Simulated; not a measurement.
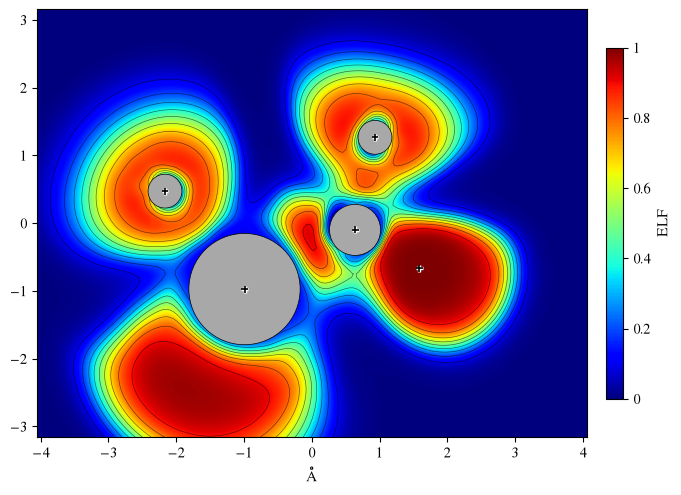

The electron localisation function on a plane through atoms (crosses mark nuclei in the plane; grey discs cover the cores).

All numbers below come from isolated molecule in a Gaussian basis; Kohn-Sham density functional theory, functional PBE0.

Candidates:
A. B$_{2}$ClGaH$_{4}$Si
B. CHF$_{2}$Ge (charge −1)
C. GaH$_{4}$Si$_{2}$ (charge −1)

Question: Which candidate gave the map?

Answer: Candidate B: CHF$_{2}$Ge on the molecular plane, which holds C, F, Ge and H. C–F (1.40 Å): the ELF peaks at about 0.80 between the atoms (a polar covalent bond). C–Ge (1.85 Å): the ELF peaks at about 0.90 in the valence shell of C, 0.7 Å from its nucleus, and is about 0.55 at the midpoint.

Cost: 3 timed runs behind this (inputs of 5 to 9 atoms) needed 4.5 to 14 s of wall time each, on 2 threads of Intel Xeon Platinum 8259CL (Skylake/Cascade Lake). The hosts were shared, so the times are rough. The program was a development build.
